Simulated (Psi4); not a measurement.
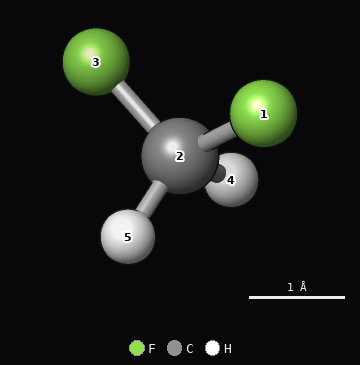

Figure 1. The structure as given in the input (ball-and-stick view, seen at a tilt; atoms are numbered from 1 in the order of the input). Bond lengths as drawn: C–F 1.35 Å and C–H 1.09 Å.

Run report: CH2F2, molecular dynamics (part 1 of 2)

CH2F2, computed with CAM-B3LYP/6-31+G*, RKS, dispersion D3(BJ) (Psi4 1.11).

The geometry comes from this level: PBE0-D4/def2-TZVP (4 decimals).

The input (run_ase.py):
```python
import numpy as np
from ase.calculators.psi4 import Psi4
from ase.io import read
from ase import units
from ase.md.velocitydistribution import MaxwellBoltzmannDistribution, Stationary
from ase.md.verlet import VelocityVerlet

a = read('ch2f2.sdf')
calc = Psi4(atoms=a, method='cam-b3lyp-d3bj2b', basis='6-31+G*', memory='1600MB', num_threads=1, charge=0, multiplicity=1, label='psi4-calc')
a.calc = calc

MaxwellBoltzmannDistribution(a, temperature_K=300.0, rng=np.random.default_rng(53))
Stationary(a)
dyn = VelocityVerlet(a, 0.5 * units.fs)
def show():
    ep, ek = a.get_potential_energy(), a.get_kinetic_energy()
    print(f'step {dyn.nsteps:3d}  Epot {ep:14.6f}  Ekin {ek:9.6f}  Etot {ep + ek:14.6f} eV  T {a.get_temperature():7.1f} K')
dyn.attach(show)
dyn.run(40)
```

File ch2f2.sdf:
```

     RDKit          3D

  5  4  0  0  0  0  0  0  0  0999 V2000
   -1.0733    0.1912    0.6983 F   0  0  0  0  0  0  0  0  0  0  0  0
    0.0101   -0.0169   -0.0823 C   0  0  0  0  0  0  0  0  0  0  0  0
    1.0905   -0.1792    0.7132 F   0  0  0  0  0  0  0  0  0  0  0  0
   -0.1427   -0.9329   -0.6595 H   0  0  0  0  0  0  0  0  0  0  0  0
    0.1653    0.8642   -0.7111 H   0  0  0  0  0  0  0  0  0  0  0  0
  2  1  1  0
  3  2  1  0
  4  2  1  0
  5  2  1  0
M  END
$$$$
```

Command:
```bash
python run_ase.py
```

Log:
```
gradient() will perform analytic gradient computation.

   => Loading Basis Set <=

    Name: 6-31+G*
    Role: ORBITAL
    Keyword: BASIS

   => CAM-B3LYP-D3(BJ): Empirical Dispersion <=

        s6 =       1.000000
        s8 =       2.067400
        a1 =       0.370800
        a2 =       5.474300

         ---------------------------------------------------------
                                   SCF
                              RKS Reference
                        1 Threads,   1525 MiB Core
         ---------------------------------------------------------

  ==> Geometry <==

    Molecular point group: c1
    Full point group: C1

    Geometry (in Angstrom), charge = 0, multiplicity = 1:

       Center              X                  Y                   Z               Mass
    ------------   -----------------  -----------------  -----------------  -----------------
         F           -1.112667493137     0.143572971920     0.222123539245    18.998403162730
         C            0.012066438319    -0.100702213392    -0.538156309017    12.000000000000
         F            1.107778877759    -0.057001135471     0.236812030465    18.998403162730
         H           -0.088707438068    -1.105323583184    -0.958315409639     1.007825032230
         H            0.037189195993     0.672411047029    -1.285295533275     1.007825032230

  Running in c1 symmetry.

  Rotational constants: A =      1.69395  B =      0.34489  C =      0.30362 [cm^-1]
  Rotational constants: A =  50783.41676  B =  10339.44247  C =   9102.18734 [MHz]
  Nuclear repulsion =   76.946739550478227

  Charge       = 0
  Multiplicity = 1
  Electrons    = 26
  Nalpha       = 13
  Nbeta        = 13

  ==> Algorithm <==

  SCF Algorithm Type is DF.
  DIIS enabled.
  MOM disabled.
  Fractional occupation disabled.
  Guess Type is SAD.
  Energy threshold   = 1.00e-08
  Density threshold  = 1.00e-08
  Integral threshold = 1.00e-12

  ==> Primary Basis <==

  Basis Set: 6-31+G*
    Blend: 6-31+G*
    Number of shells: 28
    Number of basis functions: 61
    Number of Cartesian functions: 61
    Spherical Harmonics?: false
    Max angular momentum: 2

  ==> DFT Potential <==

   => LibXC <=

    Version 7.1.2

   => Composite Functional: CAM-B3LYP-D3BJ2B <=

    CAM-B3LYP-d3bj2b Hyb-GGA Exchange-Correlation Functional

    Deriv               =              1
    GGA                 =           TRUE
    Meta                =          FALSE

    Exchange Hybrid     =           TRUE
    MP2 Hybrid          =          FALSE

   => Exchange Functionals <=

    0.3500         Becke 88 [omega = 0.3300]
    0.4600   Short-range recipe for B88 functional - erf [omega = 0.3300]

   => Exact (HF) Exchange <=

    0.4600            HF,LR [omega = 0.3300]
    0.1900               HF

   => Correlation Functionals <=

    0.1900   Vosko, Wilk & Nusair (VWN5)
    0.8100   Lee, Yang & Parr

   => LibXC Density Thresholds  <==

    XC_HYB_GGA_XC_CAM_B3LYP:  1.00E-14

   => Molecular Quadrature <=

    Radial Scheme          =       TREUTLER
    Pruning Scheme         =           NONE
    Nuclear Scheme         =       TREUTLER

    Blocking Scheme        =         OCTREE
    BS radius alpha        =              1
    Pruning alpha          =              1
    Radial Points          =             75
    Spherical Points       =            302
    Total Points           =         110158
    Total Blocks           =            885
    Max Points             =            256
    Max Functions          =             60
    Weights Tolerance      =       1.00E-15

   => Loading Basis Set <=

    Name: (6-31+G* AUX)
    Role: JKFIT
    Keyword: DF_BASIS_SCF

  ==> Integral Setup <==

  DFHelper Memory: AOs need 0.031 GiB; user supplied 0.934 GiB.
  SCF_SUBTYPE=INCORE selected. In-core MEM_DF algorithm will be used.
  Using in-core AOs.

  ==> MemDFJK: Density-Fitted J/K Matrices <==

    J tasked:                   Yes
    K tasked:                   Yes
    wK tasked:                  Yes
    Omega:                3.300E-01
    Memory [MiB]:               956
    Algorithm:                 Core
    Schwarz Cutoff:           1E-12
    Mask sparsity (%):       0.0537
    Fitting Condition:        1E-10

   => Auxiliary Basis Set <=

  Basis Set: (6-31+G* AUX)
    Blend: HEAVY-AUG-CC-PVDZ-JKFIT
    Number of shells: 102
    Number of basis functions: 353
    Number of Cartesian functions: 353
    Spherical Harmonics?: false
    Max angular momentum: 3

  Cached 100.0% of DFT collocation blocks in 0.184 [GiB].

  Minimum eigenvalue in the overlap matrix is 3.3488777590E-03.
  Reciprocal condition number of the overlap matrix is 4.2474514679E-04.
    Using symmetric orthogonalization.

  ==> Pre-Iterations <==

  SCF Guess: Superposition of Atomic Densities via on-the-fly atomic UHF (no occupation information).

   -------------------------
    Irrep   Nso     Nmo
   -------------------------
     A         61      61
   -------------------------
    Total      61      61
   -------------------------

  ==> Iterations <==

                           Total Energy        Delta E     RMS |[F,P]|

   @DF-RKS iter SAD:  -238.47986769074166   -2.38480e+02   0.00000e+00
   @DF-RKS iter   1:  -238.88184460322663   -4.01977e-01   6.19508e-03 ADIIS/DIIS
   @DF-RKS iter   2:  -238.88015158736022    1.69302e-03   6.89582e-03 ADIIS/DIIS
   @DF-RKS iter   3:  -238.93086916625049   -5.07176e-02   6.28311e-04 ADIIS/DIIS
   @DF-RKS iter   4:  -238.93139857193262   -5.29406e-04   1.78394e-04 ADIIS/DIIS
   @DF-RKS iter   5:  -238.93144723477528   -4.86628e-05   4.03677e-05 DIIS
   @DF-RKS iter   6:  -238.93144896326498   -1.72849e-06   2.47075e-05 DIIS
   @DF-RKS iter   7:  -238.93144965775008   -6.94485e-07   1.48446e-06 DIIS
   @DF-RKS iter   8:  -238.93144966296629   -5.21621e-09   2.26603e-07 DIIS
   @DF-RKS iter   9:  -238.93144966309757   -1.31280e-10   3.77284e-08 DIIS
   @DF-RKS iter  10:  -238.93144966310336   -5.79803e-12   4.48329e-09 DIIS
  Energy and wave function converged.

  ==> Post-Iterations <==

   Electrons on quadrature grid:
      Ntotal   =   26.0000043078 ; deviation = 4.308e-06

    Orbital Energies [Eh]
    ---------------------

    Doubly Occupied:

       1A    -24.812842     2A    -24.799968     3A    -10.433240
       4A     -1.350759     5A     -1.290823     6A     -0.800996
       7A     -0.638976     8A     -0.634000     9A     -0.625617
      10A     -0.510252    11A     -0.496973    12A     -0.488102
      13A     -0.427489

    Virtual:

      14A      0.038780    15A      0.057565    16A      0.062806
      17A      0.066288    18A      0.206756    19A      0.221880
      20A      0.232098    21A      0.246572    22A      0.257330
      23A      0.284648    24A      0.299059    25A      0.319742
      26A      0.349778    27A      0.366055    28A      0.368617
      29A      0.439480    30A      0.641160    31A      0.755588
      32A      0.809579    33A      0.925767    34A      1.001882
      35A      1.321303    36A      1.344791    37A      1.372530
      38A      1.585990    39A      1.619074    40A      1.630518
      41A      1.648527    42A      1.666399    43A      1.680368
      44A      1.823219    45A      1.848708    46A      1.880853
      47A      1.911722    48A      1.977753    49A      2.065203
      50A      2.111356    51A      2.158024    52A      2.233624
      53A      2.256405    54A      2.468812    55A      2.522546
      56A      2.719550    57A      3.115191    58A      3.160326
      59A      4.405778    60A      5.159157    61A      5.278263

    Final Occupation by Irrep:
              A
    DOCC [    13 ]
    NA   [    13 ]
    NB   [    13 ]

  @DF-RKS Final Energy:  -238.93144966310336

   => Energetics <=

    Nuclear Repulsion Energy =             76.9467395504782274
    One-Electron Energy =                -483.4271772349094931
    Two-Electron Energy =                 187.5151590073766954
    DFT Exchange-Correlation Energy =     -19.9652593626769956
    Empirical Dispersion Energy =          -0.0009116233718109
    VV10 Nonlocal Energy =                  0.0000000000000000
    Total Energy =                       -238.9314496631033649

Computation Completed

Properties will be evaluated at   0.000000,   0.000000,   0.000000 [a0]

Properties computed using the SCF density matrix

 Multipole Moments:

 ------------------------------------------------------------------------------------
     Multipole            Electronic (a.u.)      Nuclear  (a.u.)        Total (a.u.)
 ------------------------------------------------------------------------------------

 L = 1.  Multiply by 2.5417464519 to convert [e a0] to [Debye]
 Dipole X            :          0.1070689           -0.0436851            0.0633839
 Dipole Y            :          0.3324170           -0.4875102           -0.1550933
 Dipole Z            :          1.7168331           -2.5362556           -0.8194225
 Magnitude           :                                                    0.8363759

 ------------------------------------------------------------------------------------

	total time  =          3 seconds =       0.05 minutes

         ------------------------------------------------------------
                                   SCF GRAD
         ------------------------------------------------------------

  ==> Geometry <==

    Molecular point group: c1
    Full point group: C1

    Geometry (in Angstrom), charge = 0, multiplicity = 1:

       Center              X                  Y                   Z               Mass
    ------------   -----------------  -----------------  -----------------  -----------------
         F           -1.112667493137     0.143572971920     0.222123539245    18.998403162730
         C            0.012066438319    -0.100702213392    -0.538156309017    12.000000000000
         F            1.107778877759    -0.057001135471     0.236812030465    18.998403162730
         H           -0.088707438068    -1.105323583184    -0.958315409639     1.007825032230
         H            0.037189195993     0.672411047029    -1.285295533275     1.007825032230

  Nuclear repulsion =   76.946739550478227

  ==> Basis Set <==

  Basis Set: 6-31+G*
    Blend: 6-31+G*
    Number of shells: 28
    Number of basis functions: 61
    Number of Cartesian functions: 61
    Spherical Harmonics?: false
    Max angular momentum: 2

  ==> DFJKGrad: Density-Fitted SCF Gradients <==

    Gradient:                    1
    J tasked:                  Yes
    K tasked:                  Yes
    wK tasked:                 Yes
    Omega:               3.300E-01
    Integrals threads:           1
    Memory [MiB]:             1144
    Schwarz Cutoff:          1E-12
    Fitting Condition:       1E-10

   => Auxiliary Basis Set <=

  Basis Set: (6-31+G* AUX)
    Blend: HEAVY-AUG-CC-PVDZ-JKFIT
    Number of shells: 102
    Number of basis functions: 353
    Number of Cartesian functions: 353
    Spherical Harmonics?: false
    Max angular momentum: 3

  ==> DFT Potential <==

   => LibXC <=

    Version 7.1.2

   => Composite Functional: CAM-B3LYP-D3BJ2B <=

    CAM-B3LYP-d3bj2b Hyb-GGA Exchange-Correlation Functional

    Deriv               =              1
    GGA                 =           TRUE
    Meta                =          FALSE

    Exchange Hybrid     =           TRUE
    MP2 Hybrid          =          FALSE

   => Exchange Functionals <=

    0.3500         Becke 88 [omega = 0.3300]
    0.4600   Short-range recipe for B88 functional - erf [omega = 0.3300]

   => Exact (HF) Exchange <=

    0.4600            HF,LR [omega = 0.3300]
    0.1900               HF

   => Correlation Functionals <=

    0.1900   Vosko, Wilk & Nusair (VWN5)
    0.8100   Lee, Yang & Parr

   => LibXC Density Thresholds  <==

    XC_HYB_GGA_XC_CAM_B3LYP:  1.00E-14

   => Molecular Quadrature <=

    Radial Scheme          =       TREUTLER
    Pruning Scheme         =           NONE
    Nuclear Scheme         =       TREUTLER

    Blocking Scheme        =         OCTREE
    BS radius alpha        =              1
    Pruning alpha          =              1
    Radial Points          =             75
    Spherical Points       =            302
    Total Points           =         110158
    Total Blocks           =            885
    Max Points             =            256
    Max Functions          =             60
    Weights Tolerance      =       1.00E-15

  -Total Gradient:
     Atom            X                  Y                   Z
    ------   -----------------  -----------------  -----------------
       1       -0.008151128475     0.002130437284    -0.000677485575
       2        0.021629415020     0.009811727011     0.000951859422
       3       -0.006533072994    -0.002788857888    -0.006675461474
       4       -0.001146090886    -0.000569911785    -0.000833966937
       5       -0.005856024098    -0.008584116706     0.007444458655

	total time  =          1 seconds =       0.02 minutes
```

Standard output:
```
step   0  Epot   -6501.674688  Ekin  0.136037  Etot   -6501.538651 eV  T   210.5 K
step   1  Epot   -6501.673867  Ekin  0.135234  Etot   -6501.538633 eV  T   209.2 K
step   2  Epot   -6501.669834  Ekin  0.131263  Etot   -6501.538571 eV  T   203.1 K
step   3  Epot   -6501.663931  Ekin  0.125435  Etot   -6501.538496 eV  T   194.1 K
step   4  Epot   -6501.657761  Ekin  0.119323  Etot   -6501.538438 eV  T   184.6 K
step   5  Epot   -6501.652724  Ekin  0.114307  Etot   -6501.538417 eV  T   176.9 K
step   6  Epot   -6501.649665  Ekin  0.111220  Etot   -6501.538446 eV  T   172.1 K
step   7  Epot   -6501.648682  Ekin  0.110160  Etot   -6501.538522 eV  T   170.4 K
step   8  Epot   -6501.649134  Ekin  0.110502  Etot   -6501.538633 eV  T   171.0 K
step   9  Epot   -6501.649853  Ekin  0.111101  Etot   -6501.538752 eV  T   171.9 K
step  10  Epot   -6501.649513  Ekin  0.110665  Etot   -6501.538848 eV  T   171.2 K
step  11  Epot   -6501.647109  Ekin  0.108218  Etot   -6501.538891 eV  T   167.4 K
step  12  Epot   -6501.642394  Ekin  0.103529  Etot   -6501.538865 eV  T   160.2 K
step  13  Epot   -6501.636117  Ekin  0.097340  Etot   -6501.538778 eV  T   150.6 K
step  14  Epot   -6501.629891  Ekin  0.091227  Etot   -6501.538663 eV  T   141.2 K
step  15  Epot   -6501.625648  Ekin  0.087070  Etot   -6501.538577 eV  T   134.7 K
step  16  Epot   -6501.624842  Ekin  0.086277  Etot   -6501.538565 eV  T   133.5 K
step  17  Epot   -6501.627776  Ekin  0.089138  Etot   -6501.538638 eV  T   137.9 K
step  18  Epot   -6501.633418  Ekin  0.094648  Etot   -6501.538770 eV  T   146.4 K
step  19  Epot   -6501.639821  Ekin  0.100914  Etot   -6501.538907 eV  T   156.1 K
step  20  Epot   -6501.644929  Ekin  0.105930  Etot   -6501.538999 eV  T   163.9 K
step  21  Epot   -6501.647352  Ekin  0.108335  Etot   -6501.539017 eV  T   167.6 K
step  22  Epot   -6501.646790  Ekin  0.107823  Etot   -6501.538967 eV  T   166.8 K
step  23  Epot   -6501.643997  Ekin  0.105126  Etot   -6501.538871 eV  T   162.7 K
step  24  Epot   -6501.640416  Ekin  0.101651  Etot   -6501.538765 eV  T   157.3 K
step  25  Epot   -6501.637649  Ekin  0.098969  Etot   -6501.538680 eV  T   153.1 K
step  26  Epot   -6501.636964  Ekin  0.098324  Etot   -6501.538640 eV  T   152.1 K
step  27  Epot   -6501.638941  Ekin  0.100290  Etot   -6501.538651 eV  T   155.2 K
step  28  Epot   -6501.643339  Ekin  0.104630  Etot   -6501.538709 eV  T   161.9 K
step  29  Epot   -6501.649161  Ekin  0.110364  Etot   -6501.538797 eV  T   170.8 K
step  30  Epot   -6501.654924  Ekin  0.116038  Etot   -6501.538886 eV  T   179.5 K
step  31  Epot   -6501.659074  Ekin  0.120128  Etot   -6501.538947 eV  T   185.9 K
step  32  Epot   -6501.660464  Ekin  0.121514  Etot   -6501.538950 eV  T   188.0 K
step  33  Epot   -6501.658778  Ekin  0.119896  Etot   -6501.538882 eV  T   185.5 K
step  34  Epot   -6501.654743  Ekin  0.115991  Etot   -6501.538752 eV  T   179.5 K
step  35  Epot   -6501.649971  Ekin  0.111372  Etot   -6501.538598 eV  T   172.3 K
step  36  Epot   -6501.646393  Ekin  0.107919  Etot   -6501.538474 eV  T   167.0 K
step  37  Epot   -6501.645470  Ekin  0.107048  Etot   -6501.538422 eV  T   165.6 K
step  38  Epot   -6501.647534  Ekin  0.109078  Etot   -6501.538455 eV  T   168.8 K
step  39  Epot   -6501.651622  Ekin  0.113077  Etot   -6501.538545 eV  T   175.0 K
step  40  Epot   -6501.655910  Ekin  0.117272  Etot   -6501.538639 eV  T   181.5 K
```

Trajectory as extended XYZ (Å, eV, eV/Å), 39 of the 41 frames kept, from step=0 to step=40:
```
5
Properties=species:S:1:pos:R:3:forces:R:3 step=0 energy=-6501.67474
F    -1.0733    0.1912    0.6983   -0.3644   0.0696   0.2547
C     0.0101   -0.0169   -0.0823    0.0024  -0.0142  -0.6136
F     1.0905   -0.1792    0.7132    0.3633  -0.0551   0.2599
H    -0.1427   -0.9329   -0.6595    0.0000   0.0029   0.0414
H     0.1653    0.8642   -0.7111   -0.0012  -0.0037   0.0434
5
Properties=species:S:1:pos:R:3:forces:R:3 step=1 energy=-6501.67392
F    -1.0738    0.1899    0.6982   -0.3693   0.0743   0.2364
C     0.0069   -0.0196   -0.0830    0.2560   0.2746  -0.6470
F     1.0926   -0.1761    0.7141    0.2390  -0.0542   0.1876
H    -0.1397   -0.9357   -0.6561   -0.0344  -0.0735   0.0029
H     0.1699    0.8652   -0.7196   -0.0921  -0.2229   0.2059
5
Properties=species:S:1:pos:R:3:forces:R:3 step=2 energy=-6501.66989
F    -1.0744    0.1886    0.6981   -0.3714   0.0781   0.2156
C     0.0038   -0.0222   -0.0839    0.4984   0.5289  -0.6573
F     1.0948   -0.1730    0.7149    0.1158  -0.0535   0.1145
H    -0.1367   -0.9387   -0.6528   -0.0667  -0.1459  -0.0338
H     0.1744    0.8657   -0.7275   -0.1776  -0.4104   0.3468
5
Properties=species:S:1:pos:R:3:forces:R:3 step=3 energy=-6501.66398
F    -1.0750    0.1872    0.6980   -0.3706   0.0813   0.1928
C     0.0007   -0.0247   -0.0849    0.7223   0.7294  -0.6416
F     1.0969   -0.1699    0.7158   -0.0046  -0.0529   0.0416
H    -0.1340   -0.9421   -0.6495   -0.0953  -0.2068  -0.0642
H     0.1784    0.8651   -0.7347   -0.2540  -0.5546   0.4572
```

Cost: the Psi4 run behind this (5 atoms in its input) took 4.1 min of wall time on one thread of Intel Xeon Platinum 8488C (Sapphire Rapids). The host was shared, so the time is rough.
